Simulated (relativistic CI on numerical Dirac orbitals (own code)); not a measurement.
```
atom Cu  Z=29  charge=3  electrons=26
nucleus A=63  rms_radius_fm=3.8823
hamiltonian dirac-coulomb  breit=on  qed=on  c_scale=1
orbitals kli  potential=per-configuration
slater_scale 0.9
correlation none
mixing on
configurations
  [Ar] 3d8
  [He] 2s2 2p5 3s2 3p6 3d9
end
absorption L2,3 T=300 lorentz=0.4 gauss=0.3
crystal_field Td 10Dq=-1800
```

Multiplet model: relativistic Dirac–Coulomb–Breit theory, one configuration a step, Slater integrals scaled by 0.9, 300 K, Voigt broadening (Lorentzian 0.4 eV, Gaussian 0.3 eV full widths), computed with a radial Dirac CI code.

The L₂,₃ X-ray absorption spectrum that results, with the strongest transitions as sticks:

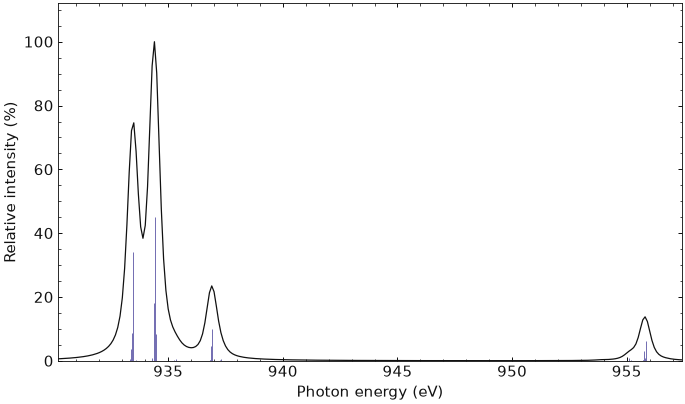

The main maxima lie at 933.5 eV (75), 934.4 eV (100), 936.9 eV (23) and 955.8 eV (14), heights in % of the largest; the centroid is at 936.0 eV. The lower edge holds 0.92 of the intensity (branching ratio, edges parted at 946 eV), and the core spin-orbit splitting of the orbitals is 21.1 eV. The ground state has S = 1.00.

Limits of the model: free-ion energies, so absolute edge positions are off by a few eV from solids.
